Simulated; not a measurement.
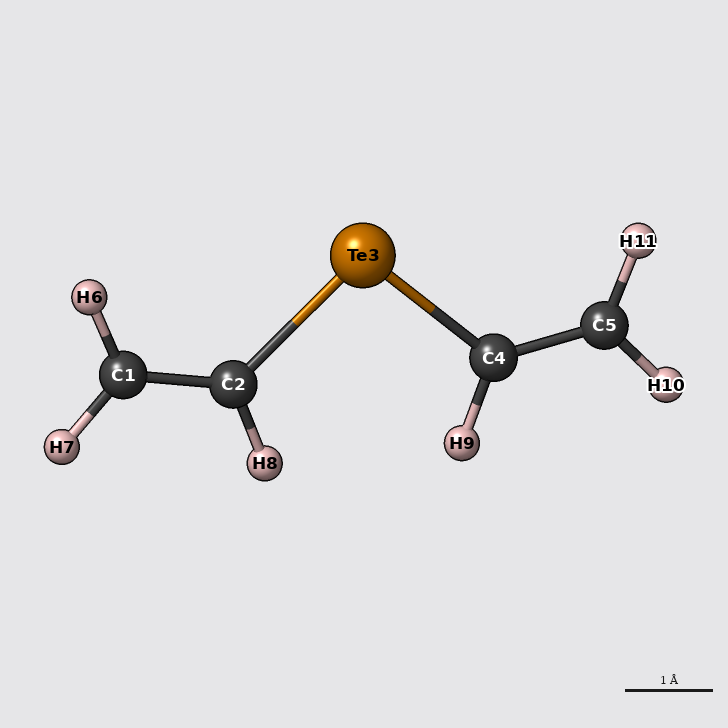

Orthographic view with a scale bar. The geometry was computed by an optimisation with PBE-D4/def2-SVP. No frequency run is at hand to confirm it as a minimum.

Write Cartesian coordinates in Å in the frame of the picture: x to the right, y up, z towards the viewer, origin at the mean of the atomic positions.

```xyz
11
C4H6Te
C   -2.78  -0.16   0.72
C   -1.50  -0.27   0.30
Te  -0.01   1.22   0.49
C    1.50   0.04  -0.41
C    2.78   0.41  -0.59
H   -3.17   0.74   1.23
H   -3.48  -0.99   0.57
H   -1.14  -1.18  -0.21
H    1.13  -0.95  -0.75
H    3.49  -0.27  -1.08
H    3.17   1.39  -0.27
```

Timing: the calculation behind this (11 atoms in its input) needed 33 s of wall time on 4 threads of Arm Neoverse V1. The host was shared, and the program was a development build.
